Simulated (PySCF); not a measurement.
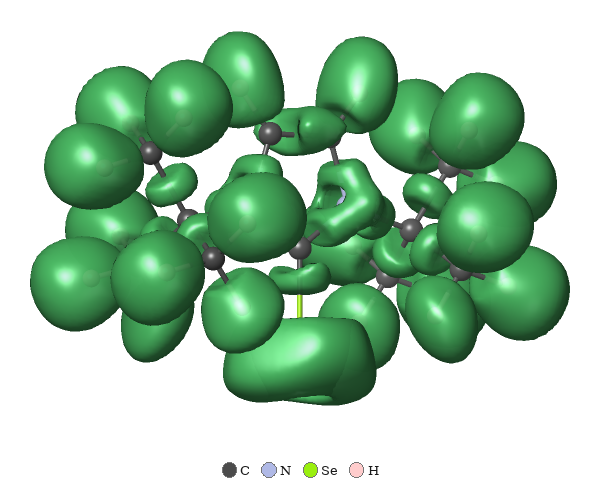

*C11H20N2Se. Isosurface of the ELF at 0.75 (green), seen at an oblique angle. Core shells and regions of very low density are left out.*

Geometry: PBE0-D3(BJ)/def2-SVP.

All numbers below come from PBE0/def2-SVPD, SCF density, gas phase in PySCF 2.14.0.

```xyz
34

C    -2.6881   -1.2920    1.2546
C    -2.5074   -0.0661    0.3592
C    -3.5082   -0.1612   -0.7918
C    -2.7624    1.2399    1.1116
N    -1.1203   -0.0572   -0.1922
C    -0.8384   -0.1219   -1.5412
C     0.5038   -0.0812   -1.6842
N     1.0584    0.0084   -0.4244
C     2.5288    0.0833   -0.1775
C     3.2681    0.0410   -1.5145
C     2.8591    1.4074    0.5120
C     2.9656   -1.1254    0.6510
C     0.0557    0.0238    0.5176
Se    0.2484    0.1273    2.3468
H    -1.9843   -1.2681    2.0974
H    -3.7155   -1.3095    1.6469
H    -2.5208   -2.2148    0.6780
H    -3.3940   -1.0912   -1.3689
H    -4.5184   -0.1652   -0.3602
H    -3.4457    0.6997   -1.4740
H    -3.7827    1.2301    1.5225
H    -2.0485    1.3628    1.9371
H    -2.6705    2.0990    0.4294
H    -1.6026   -0.1942   -2.3040
H     1.0937   -0.1116   -2.5910
H     3.0896   -0.8967   -2.0620
H     3.0124    0.8936   -2.1613
H     4.3451    0.0990   -1.3062
H     3.9437    1.4678    0.6852
H     2.5614    2.2542   -0.1250
H     2.3394    1.4884    1.4761
H     2.7420   -2.0587    0.1119
H     2.4503   -1.1436    1.6205
H     4.0509   -1.0762    0.8241
```

Q: Identify the bonds, lone pairs and shells in this picture.

A: At this value the surface marks out seven regions between bonded C–C atoms (shared pairs), one region between bonded C–Se atoms (shared pairs), 20 regions around hydrogen nuclei, two regions on N in which the atom's valence shell and bonds are merged and one ring or bowl of non-bonding electrons around Se.

Values along some short contacts:
C–C (1.35 Å): the ELF peaks at about 0.95 between the atoms: localised, covalent bonding. C–N (1.38 Å): the ELF peaks at about 0.90 between the atoms: a covalent bond.

The TDDFT PBE0/def2-SVPD run behind this (34 atoms in its input) needed 7.5 min on one thread of Arm Neoverse V2, with a peak memory of 3.4 GiB. The host was shared with other jobs.
